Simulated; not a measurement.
# CaFI: the cell at several levels of theory, part 3 of 3

The system is CaFI as a Janus 2H monolayer, a generated structure that needn't be the ground state.

Plane waves.

## (5) LDA: cell and atoms

The cell of step 2 is the starting point.

Input file input.yaml:

```yaml
crystal:
  lattice:
    - [3.8997363239, 0.0, 0.0]
    - [-1.949868162, 3.3772707246, 0.0]
    - [0.0, 0.0, 30.5167923184]
  atoms:
    - { symbol: Ca, position: [0.3333333333, 0.6666666667, 0.3076106416] }
    - { symbol: F, position: [0.6666666667, 0.3333333333, 0.3397238968] }
    - { symbol: I, position: [0.6666666667, 0.3333333333, 0.2374242434] }
  periodic: [true, true, false]
kpoints:
  mp_grid: { grid: [12, 12, 1] }
hamiltonian:
  xc: lda
scf:
  occupations: { method: fermi_dirac, width: 0.02 }
relax:
  f_tol: 0.005
  cell: {}
output:
  write_density: true
  write_potential: true
  elf: true
  volumetric_format: npy
```

Started as:

```
> dft run input.yaml --threads 4 --pin off --max-ram 5529MiB --backend cpu --events-out ev --progress --plain --runs-dir out
```

The program printed:

```text
Warning: RAYON_NUM_THREADS=4 ignored (pool sized by the plan → 4); use --threads N
Engine: dft, aarch64-unknown-linux-gnu
Pseudopotentials: kind: paw
Pseudopotential: Ca, paw, valence charge 10, recommended cutoff 420 eV (normal), Ca.paw
Pseudopotential: F, paw, valence charge 7, recommended cutoff 420 eV (normal), F.paw
Pseudopotential: I, paw, valence charge 17, recommended cutoff 420 eV (normal), I.paw
Functional definition: SPW92
  exchange = slater_x
  correlation = pw_c
Crystal: 3 atoms, lattice volume = 401.920 Å³
Basis set: ecut = 420 eV, 7961 PW (Γ)
Bands: 21, of which v1, the nominal top of the filled ones, is band 17 counted from 1 (16 counted from 0)
Symmetry: 6 space group operations
Space group: P3m1 (ITA 156), of the structure as read, at distance tolerance 7.4e-5 Å
k-points: 19 of 144 (time reversal used)
Non-local potential: Ca, projectors of the file, l = 0: 3, l = 1: 2, l = 2: 2
Non-local potential: F, projectors of the file, l = 0: 2, l = 1: 2, l = 2: 1
Non-local potential: I, projectors of the file, l = 0: 2, l = 1: 2, l = 2: 2, l = 3: 2
PAW form: soft (Blöchl's): semilocal exchange-correlation on the pseudo side does not see the compensation charge
PAW frozen core: Ca, regenerated for the run's functional, and the local potential with it (the file was generated under x = pbe(κ = 0.804, μ = 0.2195149727645171), c = pbe(β = 0.06672455060314922))
PAW frozen core: F, regenerated for the run's functional, and the local potential with it (the file was generated under x = pbe(κ = 0.804, μ = 0.2195149727645171), c = pbe(β = 0.06672455060314922))
PAW frozen core: I, regenerated for the run's functional, and the local potential with it (the file was generated under x = pbe(κ = 0.804, μ = 0.2195149727645171), c = pbe(β = 0.06672455060314922))
PAW one-centre angular grid: Ca, 110 points (default); XC on 64 Gauss nodes
PAW one-centre angular grid: F, 110 points (default); XC on 64 Gauss nodes
PAW one-centre angular grid: I, 590 points (default); XC on 64 Gauss nodes
Initial density: superposition of atomic densities (neutral atoms: chi_scale 0, normalization atom), corrected by the library's trained network
Initial wavefunctions: pseudopotential atomic-orbital guess
Functional: x = slater, c = lda
SCF iter   1: F=—  HF=-9926.620320 eV  |F-HF|=—  |Δ(HF+E_count)|=         —  Δρ=4.65e-3  dr2=1.27e-1  ethr=1.77e-3  ⟨swp⟩=21.1  Hψ=4179  notcnv=0
preconditioner: auto → none  [insulator: Δε(μ)=1.785 eV  Ē_g=8.112 eV  σ=0.020 eV  W_gap=1.00  n_scr=16 (ndim 8)  ℏωp=6.9 eV  f_vac=0.788  D(μ)=0.00/eV (n_scr^D=0)  ε∞_Penn≈1.7]
SCF iter   2: F=—  HF=-9926.630486 eV  |F-HF|=—  |Δ(HF+E_count)|=   1.02e-2  Δρ=3.65e-3  dr2=1.89e-1  ethr=3.73e-4  ⟨swp⟩=5.1  Hψ=1121  notcnv=0  defer=2
SCF iter   3: F=—  HF=-9926.593679 eV  |F-HF|=—  |Δ(HF+E_count)|=   3.68e-2  Δρ=1.30e-3  dr2=3.06e-3  ethr=3.73e-4  ⟨swp⟩=4.2  Hψ=674  notcnv=0
SCF iter   4: F=—  HF=-9926.594064 eV  |F-HF|=—  |Δ(HF+E_count)|=   3.86e-4  Δρ=6.77e-4  dr2=1.14e-3  ethr=8.99e-6  ⟨swp⟩=3.0  Hψ=982  notcnv=0
SCF iter   5: F=—  HF=-9926.594301 eV  |F-HF|=—  |Δ(HF+E_count)|=   2.37e-4  Δρ=1.45e-4  dr2=6.19e-5  ethr=3.36e-6  ⟨swp⟩=3.1  Hψ=757  notcnv=0
SCF iter   6: F=—  HF=-9926.594420 eV  |F-HF|=—  |Δ(HF+E_count)|=   1.19e-4  Δρ=3.02e-5  dr2=8.93e-6  ethr=1.82e-7  ⟨swp⟩=2.9  Hψ=787  notcnv=0
SCF iter   7: F=—  HF=-9926.594425 eV  |F-HF|=—  |Δ(HF+E_count)|=   4.31e-6  Δρ=1.02e-5  dr2=6.13e-7  ethr=2.63e-8  ⟨swp⟩=2.6  Hψ=529  notcnv=0
SCF iter   8: F=-9926.594425 eV  HF=-9926.594425 eV  |F-HF|=2.47e-8  |Δ(HF+E_count)|=   6.54e-7  Δρ=2.25e-6  dr2=1.32e-8  ethr=2.94e-10  ⟨swp⟩=14.0  Hψ=3503  notcnv=0
SCF 1 converged in 8 iterations: F = -9926.594425 eV  dr2 = 1.32e-8
relax step   1: F+E_penalty+E_count = -9926.59442528 eV  Δ(F+E_penalty+E_count) = +0.000e0 eV  max|allowed force component| = 4.321e-1 eV/Å  Δτ_max = 0.0000 Å  P = -2.258 N/m  Ω = 401.920 Å³  fix = [c, alpha, beta]  reactions: c +0.000 N/m  (8 SCF iters, dr2 threshold 1.00e-7 eV, accepted)
Crystal: 3 atoms, lattice volume = 389.255 Å³
Basis set: ecut = 420 eV, 7565 PW (Γ)
Initial density: handed on by an earlier stage of this run
Initial wavefunctions: those handed on with the density
iter 1 solved again at ethr=2.60e-4 eV; its pass at ethr=3.10e-3 eV (dr2=8.86e-2 eV) is discarded
SCF iter   1: F=—  HF=-9926.672536 eV  |F-HF|=—  |Δ(HF+E_count)|=         —  Δρ=3.05e-3  dr2=8.99e-2  ethr=2.60e-4  ⟨swp⟩=2.4  Hψ=3407  notcnv=0
preconditioner: auto → none  [insulator: Δε(μ)=2.153 eV  Ē_g=8.547 eV  σ=0.020 eV  W_gap=1.00  n_scr=16 (ndim 8)  ℏωp=7.0 eV  f_vac=0.790  D(μ)=0.00/eV (n_scr^D=0)  ε∞_Penn≈1.7]
SCF iter   2: F=—  HF=-9926.665971 eV  |F-HF|=—  |Δ(HF+E_count)|=   6.56e-3  Δρ=2.02e-3  dr2=1.17e-1  ethr=2.60e-4  ⟨swp⟩=6.8  Hψ=1069  notcnv=0  defer=7
SCF iter   3: F=—  HF=-9926.646619 eV  |F-HF|=—  |Δ(HF+E_count)|=   1.94e-2  Δρ=1.10e-3  dr2=1.13e-2  ethr=2.60e-4  ⟨swp⟩=5.1  Hψ=864  notcnv=0  defer=2
SCF iter   4: F=—  HF=-9926.644410 eV  |F-HF|=—  |Δ(HF+E_count)|=   2.21e-3  Δρ=4.29e-4  dr2=3.77e-4  ethr=3.32e-5  ⟨swp⟩=4.2  Hψ=744  notcnv=0  defer=4
SCF iter   5: F=—  HF=-9926.644313 eV  |F-HF|=—  |Δ(HF+E_count)|=   9.66e-5  Δρ=1.87e-4  dr2=5.47e-5  ethr=1.11e-6  ⟨swp⟩=3.3  Hψ=706  notcnv=0
SCF iter   6: F=—  HF=-9926.644399 eV  |F-HF|=—  |Δ(HF+E_count)|=   8.60e-5  Δρ=6.21e-5  dr2=5.47e-6  ethr=1.61e-7  ⟨swp⟩=3.1  Hψ=827  notcnv=0
SCF iter   7: F=—  HF=-9926.644401 eV  |F-HF|=—  |Δ(HF+E_count)|=   1.12e-6  Δρ=1.74e-5  dr2=3.84e-7  ethr=1.61e-8  ⟨swp⟩=2.6  Hψ=595  notcnv=0
SCF iter   8: F=-9926.644401 eV  HF=-9926.644401 eV  |F-HF|=1.54e-8  |Δ(HF+E_count)|=   3.08e-7  Δρ=3.89e-6  dr2=3.37e-8  ethr=8.82e-10  ⟨swp⟩=13.5  Hψ=3425  notcnv=0
SCF 2 converged in 8 iterations: F = -9926.644401 eV  dr2 = 3.37e-8
relax step   2: F+E_penalty+E_count = -9926.64440080 eV  Δ(F+E_penalty+E_count) = -4.998e-2 eV  max|allowed force component| = 4.395e-1 eV/Å  Δτ_max = 0.1004 Å  P = -0.834 N/m  Ω = 389.255 Å³  energy of the carried Pulay correction = +3.647e-3 eV  fix = [c, alpha, beta]  reactions: c -0.000 N/m  (8 SCF iters, dr2 threshold 3.00e-7 eV, accepted)
Crystal: 3 atoms, lattice volume = 380.237 Å³
Basis set: ecut = 420 eV, 7445 PW (Γ)
iter 1 solved again at ethr=2.12e-5 eV; its pass at ethr=3.10e-3 eV (dr2=7.20e-3 eV) is discarded
SCF iter   1: F=—  HF=-9926.683873 eV  |F-HF|=—  |Δ(HF+E_count)|=         —  Δρ=1.32e-3  dr2=7.06e-3  ethr=2.12e-5  ⟨swp⟩=4.2  Hψ=3562  notcnv=0
preconditioner: auto → none  [insulator: Δε(μ)=1.809 eV  Ē_g=8.650 eV  σ=0.020 eV  W_gap=1.00  n_scr=16 (ndim 8)  ℏωp=7.1 eV  f_vac=0.788  D(μ)=0.00/eV (n_scr^D=0)  ε∞_Penn≈1.7]
SCF iter   2: F=—  HF=-9926.681566 eV  |F-HF|=—  |Δ(HF+E_count)|=   2.31e-3  Δρ=6.99e-4  dr2=8.81e-4  ethr=2.08e-5  ⟨swp⟩=3.9  Hψ=748  notcnv=0  defer=1
SCF iter   3: F=—  HF=-9926.681506 eV  |F-HF|=—  |Δ(HF+E_count)|=   6.04e-5  Δρ=3.80e-4  dr2=4.64e-4  ethr=2.59e-6  ⟨swp⟩=3.4  Hψ=818  notcnv=0  defer=1
SCF iter   4: F=—  HF=-9926.681434 eV  |F-HF|=—  |Δ(HF+E_count)|=   7.18e-5  Δρ=1.35e-4  dr2=1.00e-4  ethr=1.36e-6  ⟨swp⟩=2.6  Hψ=618  notcnv=0
SCF iter   5: F=—  HF=-9926.681506 eV  |F-HF|=—  |Δ(HF+E_count)|=   7.18e-5  Δρ=8.89e-5  dr2=3.60e-5  ethr=2.94e-7  ⟨swp⟩=2.9  Hψ=586  notcnv=0
SCF iter   6: F=—  HF=-9926.681504 eV  |F-HF|=—  |Δ(HF+E_count)|=   1.85e-6  Δρ=3.72e-5  dr2=4.66e-6  ethr=1.06e-7  ⟨swp⟩=2.3  Hψ=523  notcnv=0
SCF iter   7: F=—  HF=-9926.681505 eV  |F-HF|=—  |Δ(HF+E_count)|=   3.98e-7  Δρ=9.06e-6  dr2=4.13e-7  ethr=1.37e-8  ⟨swp⟩=2.5  Hψ=570  notcnv=0
SCF iter   8: F=-9926.681505 eV  HF=-9926.681505 eV  |F-HF|=1.35e-9  |Δ(HF+E_count)|=   6.45e-8  Δρ=1.53e-6  dr2=6.31e-9  ethr=8.82e-10  ⟨swp⟩=13.6  Hψ=3318  notcnv=0
SCF 3 converged in 8 iterations: F = -9926.681505 eV  dr2 = 6.31e-9
relax step   3: F+E_penalty+E_count = -9926.68150459 eV  Δ(F+E_penalty+E_count) = -3.710e-2 eV  max|allowed force component| = 3.216e-2 eV/Å  Δτ_max = 0.0547 Å  P = -0.402 N/m  Ω = 380.237 Å³  energy of the carried Pulay correction = +6.317e-3 eV  fix = [c, alpha, beta]  reactions: c -0.000 N/m  (8 SCF iters, dr2 threshold 3.00e-7 eV, accepted)
[... 10 lines left out ...]
relax step   4: F+E_penalty+E_count = -9926.68522881 eV  Δ(F+E_penalty+E_count) = -3.724e-3 eV  max|allowed force component| = 9.692e-3 eV/Å  Δτ_max = 0.0081 Å  P = +0.019 N/m  Ω = 375.179 Å³  energy of the carried Pulay correction = +7.841e-3 eV  fix = [c, alpha, beta]  reactions: c +0.000 N/m  (5 SCF iters, dr2 threshold 2.34e-7 eV, accepted)
[... 10 lines left out ...]
relax step   5: F+E_penalty+E_count = -9926.68517461 eV  Δ(F+E_penalty+E_count) = +5.420e-5 eV  max|allowed force component| = 3.355e-3 eV/Å  Δτ_max = 0.0009 Å  P = +0.000 N/m  Ω = 375.386 Å³  energy of the carried Pulay correction = +7.778e-3 eV  fix = [c, alpha, beta]  reactions: c +0.000 N/m  (6 SCF iters, dr2 threshold 5.87e-9 eV, accepted)
[... 13 lines left out ...]
relax step   6: F+E_penalty+E_count = -9926.68001962 eV  Δ(F+E_penalty+E_count) = +5.155e-3 eV  max|allowed force component| = 3.641e-3 eV/Å  Δτ_max = 0.0000 Å  P = -0.088 N/m  Ω = 375.386 Å³  fix = [c, alpha, beta]  reactions: c -0.000 N/m  stress off target by 8.81e-2 N/m on what of the cell is left free  SCF on the basis re-selected at this cell (its energy is not comparable with the rows above)  (8 SCF iters)
[... 11 lines left out ...]
relax step   7: F+E_penalty+E_count = -9926.68041503 eV  Δ(F+E_penalty+E_count) = -3.954e-4 eV  max|allowed force component| = 1.138e-3 eV/Å  Δτ_max = 0.0009 Å  P = +0.005 N/m  Ω = 374.367 Å³  energy of the carried Pulay correction = +3.075e-4 eV  fix = [c, alpha, beta]  reactions: c +0.000 N/m  (6 SCF iters, dr2 threshold 1.13e-8 eV, accepted)
iter 1 solved again at ethr=1.26e-6 eV; its pass at ethr=3.10e-3 eV (dr2=4.27e-4 eV) is discarded
SCF iter   1: F=—  HF=-9926.680027 eV  |F-HF|=—  |Δ(HF+E_count)|=         —  Δρ=1.00e-5  dr2=8.58e-8  ethr=1.26e-6  ⟨swp⟩=4.7  Hψ=5535  notcnv=0  defer=1
eigensolver tolerance schedule: the retry pair's looser diagonalisation over-reported the residual by 4976.33 of it (diagonalisation noise at an unbounded share of the residual, at the tolerance the schedule requests for it); recorded, not acted on — ethr = c·dr2/N_el stays at c = 1.0e-1
preconditioner: auto → none  [insulator: Δε(μ)=1.791 eV  Ē_g=8.688 eV  σ=0.020 eV  W_gap=1.00  n_scr=16 (ndim 8)  ℏωp=7.2 eV  f_vac=0.788  D(μ)=0.00/eV (n_scr^D=0)  ε∞_Penn≈1.7]
SCF iter   2: F=—  HF=-9926.680105 eV  |F-HF|=—  |Δ(HF+E_count)|=   7.76e-5  Δρ=6.13e-6  dr2=9.30e-8  ethr=2.52e-10  ⟨swp⟩=5.3  Hψ=1336  notcnv=0
SCF iter   3: F=—  HF=-9926.680105 eV  |F-HF|=—  |Δ(HF+E_count)|=   1.99e-8  Δρ=2.96e-6  dr2=7.40e-9  ethr=2.52e-10  ⟨swp⟩=2.1  Hψ=592  notcnv=0
SCF iter   4: F=—  HF=-9926.680105 eV  |F-HF|=—  |Δ(HF+E_count)|=   1.90e-9  Δρ=1.23e-6  dr2=1.58e-8  ethr=2.18e-11  ⟨swp⟩=3.0  Hψ=796  notcnv=0
SCF iter   5: F=—  HF=-9926.680105 eV  |F-HF|=—  |Δ(HF+E_count)|=   1.85e-9  Δρ=4.57e-7  dr2=2.51e-9  ethr=2.18e-11  ⟨swp⟩=3.7  Hψ=815  notcnv=0
SCF iter   6: F=—  HF=-9926.680105 eV  |F-HF|=—  |Δ(HF+E_count)|=  4.55e-10  Δρ=2.06e-7  dr2=1.41e-10  ethr=7.38e-12  ⟨swp⟩=2.7  Hψ=589  notcnv=0
SCF iter   7: F=-9926.680105 eV  HF=-9926.680105 eV  |F-HF|=1.82e-12  |Δ(HF+E_count)|=  4.55e-11  Δρ=5.34e-8  dr2=1.24e-11  ethr=1.00e-12  ⟨swp⟩=9.6  Hψ=2801  notcnv=0
SCF 8 converged in 7 iterations: F = -9926.680105 eV  dr2 = 1.24e-11
relax step   8: F+E_penalty+E_count = -9926.68010462 eV  Δ(F+E_penalty+E_count) = +3.104e-4 eV  max|allowed force component| = 1.199e-3 eV/Å  Δτ_max = 0.0000 Å  P = +0.002 N/m  Ω = 374.367 Å³  fix = [c, alpha, beta]  reactions: c +0.000 N/m  stress off target by 1.77e-3 N/m on what of the cell is left free  SCF on the basis re-selected at this cell (its energy is not comparable with the rows above)  (7 SCF iters)
basis re-selected at this cell: Δ(F+E_penalty+E_count) = +3.104e-4 eV, ΔP = -0.003 N/m vs the last step (what re-selecting the basis moved, of the pressure what is left beyond the Pulay correction that the steps carried, after the strain that the cell walked since its last selection, with what the two solves' SCF thresholds leave and, on support functions, any second-order correction that the steps lacked; it is no measure of the basis error at this ecutwfc). This SCF's stress stands 1.77e-3 N/m from its target on what of the cell is left free (relax.cell.stress_2d_tol is 5.00e-2 N/m) and its largest allowed force component is 1.20e-3 eV/Å (relax.f_tol is 5.00e-3 eV/Å): within both
WARN: The output density's exchange-correlation potential varies sharply where the density is thin. Do not read a vacuum level from v_tot or v_xc, or from such a field of the output density. On a cell that repeats whose density bears no net charge and no dipole along the vacuum's axis use v_es (v_loc + v_h of the components); under efield.dipole_correction with no amplitude use v_es + v_field, which holds any external_charges[].barrier, or the levels of the report's work_function block, which leave it out; under a non-zero efield.amplitude the vacuum is tilted and has no level; on a cell that repeats and bears such a dipole with no correction it is tilted too, and efield.dipole_correction with no amplitude gives each side of its ramp a level where efield: is served; in a cell that repeats whose density bears a net charge (total_charge, or a fill off its count) it is curved and has none; of a slab under crystal.periodic whose density bears no net charge use v_es, which has a level on each side, short of where the two are joined; of another it falls or rises all the way out and has none; of a slab beside external_charges read slab_vacuum_level instead, which it has where they leave it neutral. The grid or the basis barely resolves most such structure, and the values can differ between equally converged runs; as a rule a tighter scf.convergence.dr2_threshold does not remove it. Where the density itself ripples (under the LDA too) a higher basis.ecutwfc lessens it. The files hold the spikes' plane waves up to the density's cutoff. Files: v_tot_of_output_density and the like, and their columns of v_z.tsv (output.write_potential); v_xc_of_output_density and the like, and their columns of v_comp_z.tsv (output.write_potential_components). Measured: with its Gaussian average of σ = 0.25 Å subtracted twice, the exchange-correlation potential is over 0.1 eV at 33 of the grid points where the equally averaged density (valence and model cores) is under 1e-3 e/Å³, and 0.248 eV at the most among them, at an averaged density of 3.9e-5 e/Å³. The input density's (outcome.potential() and, of a run that writes arrays, v_tot and v_xc) is over 0.1 eV, so measured, at 33 points of its own thin density, 0.248 eV at the most. See output.write_potential in the manual, Limitations
SCF converged after 7 iterations
Free energy (F): -9926.680105 eV
Harris-Foulkes:  -9926.680105 eV  (|F-HF|=1.82e-12)
Internal energy: -9926.680105 eV  (E = F + TS)
E sigma→0 (E₀):  -9926.680105 eV
Fermi energy:    -3.919881 eV
--- Per-component energies (eV) ---
  E_band       = -935.073630
  E_kinetic    = 674.790757
  E_local      = -54724.568476  (includes V_loc(G=0)·N_el)
  E_nonlocal   = 57.120408
  E_hartree    = 27005.982539
  E_xc         = -342.092545
  E_vxc        = -401.695677  (∫ρ·V_xc dr)
  E_paw        = -5663.697967  (= ΣΔE_a)
  E_vpaw       = -552.687844  (= ΣTr[D̂ρ^β])
  E_aug_tail   = 0.002100  (compensation charges beyond the density's cutoff)
  E_ewald      = 23064.605446
  E_core_change = 1.177633  (= ΣΔE_core)
  E_smearing   = -0.000000  (= −TS)
  E_closure    = 0.000000  (closes the sum)
  Σ components = -9926.680105   (vs F -9926.680105, Δ=0.00e0)
--- Forces (eV/Å), atoms counted from 1 ---
  atom   1  Ca    -0.00000000    -0.00000000     0.00153488
  atom   2  F      0.00000000     0.00000000    -0.00021034
  atom   3  I     -0.00000000    -0.00000000    -0.00031733
  max |Σ_I F_I| component: 1.01e-3 eV/Å
--- 2D stress c σ (N/m, compression-positive) ---
        0.001767      -0.000000       0.000000
       -0.000000       0.001767      -0.000000
        0.000000      -0.000000       0.000000
  P = ½ c Tr σ = 0.0018 N/m
--- Band table (eV; the first three rows and the last of 19) ---
  k-point 0: bands = ["-48.8941", "-48.8898", "-48.8898", "-48.8755", "-48.8755", "-45.3771", "-28.6541", "-26.5920", "-26.5920", "-26.4804", "-17.4482", "-10.6897", "-10.6897", "-10.6736", "-7.5062", "-4.8225", "-4.8225", "-3.0318", "-1.6785 (-1.6787°)", "-0.7784", "-0.6346"]
  k-point 1: bands = ["-48.8939", "-48.8899", "-48.8899", "-48.8755", "-48.8752", "-45.3755", "-28.6687", "-26.6187", "-26.5956", "-26.4456", "-17.4012", "-10.7198", "-10.6823", "-10.6474", "-7.4482", "-5.2291", "-4.9052", "-2.9063", "-1.7142 (-1.7143°)", "-0.7096", "-0.6831"]
  k-point 2: bands = ["-48.8936", "-48.8902", "-48.8899", "-48.8754", "-48.8746", "-45.3711", "-28.7088", "-26.6517", "-26.6055", "-26.3909", "-17.2674", "-10.7828", "-10.6628", "-10.5905", "-7.2908", "-6.1239", "-5.1149", "-2.6573", "-1.8101 (-1.8101°)", "-0.7378", "-0.5375"]
  k-point 18: bands = ["-48.8919", "-48.8910", "-48.8906", "-48.8734", "-48.8733", "-45.3500", "-28.8886", "-26.7320", "-26.6099", "-26.2650", "-16.4890", "-10.7907", "-10.7415", "-10.3599", "-7.9758", "-7.7910", "-6.4864", "-2.5363", "-0.7723", "-0.7532", "-0.0327"]
  ° read free of the cell's end (the report's vacuum.weakly_bound_levels)
--- Relaxed structure (6 steps of the walk, 6 accepted, 2 SCFs on fresh bases) ---
  F+E_penalty+E_count = -9926.68010462 eV   max|allowed force component| = 1.199e-3 eV/Å   (the final SCF, on the basis selected at the relaxed cell)
  cell:  # Å, volume = 374.3674 Å³
    - [3.763693601750289, 2.7860379749260558e-11, -1.9432867603751454e-132]
    - [-1.8818468008992724, 3.259454271162772, 1.3749716125507696e-131]
    - [-1.5206894404882503e-131, 1.15461810437643e-130, 30.5167923184]
  atoms:
    - { symbol: Ca, position: [0.3333333333333333, 0.6666666666666666, 0.30776538589891744] }
    - { symbol: F, position: [0.6666666666666666, 0.33333333333333337, 0.3383576273194615] }
    - { symbol: I, position: [0.6666666666666666, 0.33333333333333337, 0.238635768581621] }
```

Run time: 36 s. Hardware: 4 threads of Arm Neoverse V1, shared host; peak memory 0.64 GiB.

Step by step:

```tsv
step	energy change (meV/atom)	largest force (eV/Å)	area (Å²/atom)
1	0.0	0.4321	4.390
2	-16.7	0.4395	4.252
3	-29.0	0.0322	4.153
4	-30.3	0.0097	4.098
5	-30.3	0.0034	4.100
6	-28.5	0.0036	4.100
7	-28.7	0.0011	4.089
8	-28.6	0.0012	4.089
```

The table lists every geometry solved, with passes on a fresh basis, whose energies don't compare exactly with the rows above.

|  | before | after | change |
| --- | --- | --- | --- |
| a (Å) | 3.900 | 3.764 | -3.49 % |
| area (Å²/atom) | 4.390 | 4.089 | -6.86 % |
| shortest distance (Å) | 2.456 | 2.365 | -3.69 % |
| thickness (Å) | 3.122 | 3.043 | -0.079 Å |

## (6) Relaxing with HSE06

The cell of step 3 is the starting point.

Input file input.yaml:

```yaml
crystal:
  lattice:
    - [3.8832778374, 0.0, 0.0]
    - [-1.9416389187, 3.3630172571, 0.0]
    - [0.0, 0.0, 30.5167923184]
  atoms:
    - { symbol: Ca, position: [0.3333333333, 0.6666666667, 0.3076218173] }
    - { symbol: F, position: [0.6666666667, 0.3333333333, 0.3394373543] }
    - { symbol: I, position: [0.6666666667, 0.3333333333, 0.2376996102] }
  periodic: [true, true, false]
kpoints:
  mp_grid: { grid: [6, 6, 1] }
hamiltonian:
  xc: hse06
scf:
  occupations: { method: fermi_dirac, width: 0.02 }
relax:
  f_tol: 0.005
  cell: {}
```

Started as:

```
> dft run input.yaml --threads 4 --pin off --max-ram 5529MiB --backend cpu --events-out ev --progress --plain --runs-dir out
```

The program printed, shortened:

```text
Warning: RAYON_NUM_THREADS=4 ignored (pool sized by the plan → 4); use --threads N
[...]
[... 4 set-up lines as earlier in the session ...]
Functional definition: HSE06
[...]
Crystal: 3 atoms, lattice volume = 398.535 Å³
[...]
  cell:  # Å, volume = 398.7964 Å³
    - [3.88455108600435, 0.0, -4.142936140338527e-132]
    - [-1.942275543002175, 3.3641199227781966, -1.871433049909625e-130]
    - [-3.255732066509399e-131, -1.716978383281731e-129, 30.5167923184]
  atoms:
    - { symbol: Ca, position: [0.3333333333333334, 0.6666666666666669, 0.3075114255462239] }
    - { symbol: F, position: [0.6666666666666669, 0.3333333333333334, 0.33949214241253817] }
    - { symbol: I, position: [0.6666666666666669, 0.3333333333333334, 0.23775521384123802] }
```

Run time: 7.1 min. Hardware: 4 threads of Arm Neoverse V1, shared host; peak memory 2.8 GiB.

Step by step:

```tsv
step	energy change (meV/atom)	largest force (eV/Å)	area (Å²/atom)
1	0.0	0.0476	4.353
2*	0.0	0.0513	4.355
3	0.0	0.0027	4.356
4	0.0	0.0028	4.356
```

A star marks a trial step that the optimiser took back.

The table lists every geometry solved, with passes on a fresh basis, whose energies don't compare exactly with the rows above.

```
                       before  after    change
                a (Å)   3.883  3.885   +0.03 %
       area (Å²/atom)   4.353  4.356   +0.07 %
shortest distance (Å)   2.443  2.446   +0.11 %
        thickness (Å)   3.105  3.105  -0.000 Å
```

## (7) All levels compared

What follows sums up all 3 parts.

| level | a (Å) | area (Å²/atom) | SCF geometries |
| --- | --- | --- | --- |
| PBE | 3.900 | 4.390 | 15 |
| r2SCAN | 3.883 | 4.353 | 5 |
| PBEsol | 3.830 | 4.234 | 7 |
| LDA | 3.764 | 4.089 | 8 |
| HSE06 | 3.885 | 4.356 | 4 |

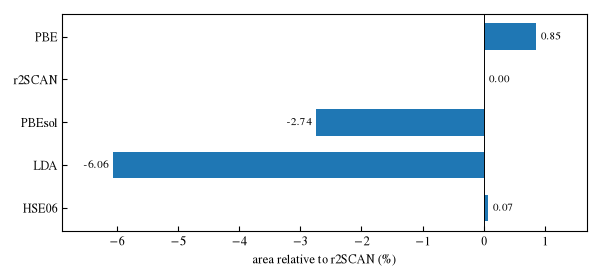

Relaxed area of each level against r2SCAN.

From the start to the first minimum the area moved by +28.5 %. LDA gives the smallest cell and PBE the largest; they differ by 7.4 % in area, a mean of 3.6 % in length. The meshes differ: PBE 12×12×1, r2SCAN 12×12×1, PBEsol 12×12×1, LDA 12×12×1, HSE06 6×6×1.
